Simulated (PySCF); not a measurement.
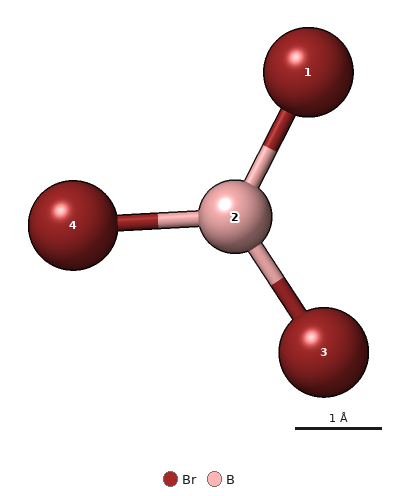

*The input geometry (ball-and-stick view, seen at a tilt; atoms are numbered from 1 in the order of the input).*

Bond lengths as drawn: B–Br 1.90 Å.

# BBr3: core-level calculation

BBr3, computed with delta-SCF UKS SCAN, def2-TZVP on the ionised atom, pcseg-1 elsewhere, spin-free X2C (PySCF 2.14.0).

### Input
```
{"job": {"kind": "xps", "basis": "def2-TZVP"}, "charge": 0, "multiplicity": 1}
Br     1.836369    -0.358652    -0.252538
B     -0.041937    -0.081412    -0.269942
Br    -0.751450     1.565244    -0.895210
Br    -1.210138    -1.450749     0.335108
```

The first line tells a small driver script what to run in PySCF; the rest is the geometry in Å.

Run as:
```bash
OMP_NUM_THREADS=1 python <driver script> task.json out
```

### The program's output
```
ground state, core basis on atom 1 (B), 112 functions
  cycle   1  E = -7820.86051732  |g| = 2.32e-01
  cycle   2  E = -7820.82481358  |g| = 4.26e-01
  cycle   3  E = -7820.87517418  |g| = 6.27e-02
  cycle   4  E = -7820.87636663  |g| = 8.10e-03
  cycle   5  E = -7820.87637694  |g| = 1.15e-03
  cycle   6  E = -7820.87638041  |g| = 2.38e-04
  E(ground) = -7821.31420448 Eh
hole in B 1s of atom 1
  cycle   1  E = -7813.12728533  |g| = 1.16e+00
  cycle   2  E = -7810.88128258  |g| = 2.21e+00
  cycle   3  E = -7813.40458874  |g| = 4.99e-01
  cycle   4  E = -7813.53369947  |g| = 1.95e-01
  cycle   5  E = -7813.55471085  |g| = 2.93e-02
  cycle   6  E = -7813.55551307  |g| = 1.37e-02
  cycle   7  E = -7813.55582928  |g| = 1.09e-02
  cycle   8  E = -7813.55599554  |g| = 7.19e-03
  cycle   9  E = -7813.55607710  |g| = 3.21e-03
  cycle  10  E = -7813.55608756  |g| = 6.93e-04
  cycle  11  E = -7813.55608820  |g| = 2.43e-04
  E(ion) = -7813.98762804 Eh   <S^2> = 0.8430   hole on atom = 1.000   binding energy = 199.366 eV
```

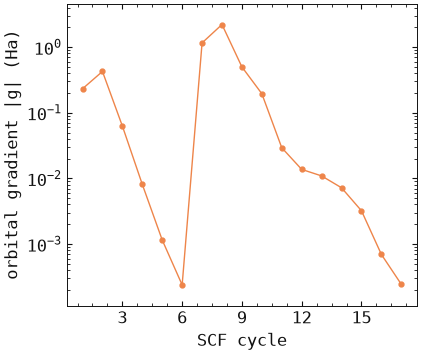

*Convergence of the self-consistent field: orbital gradient |g| against the SCF cycle.*

All cycles printed in the log are drawn one after another.

### Key numbers

```json
{"quantity": "outcome", "value": "converged"}
{"quantity": "hardware", "value": "1 CPU thread, shared host"}
{"quantity": "wall time", "value": "4.5 s"}
{"quantity": "peak memory", "value": "0.48 GiB"}
```

Hardware used: one thread of Arm Neoverse N1. The machine was shared with other jobs.
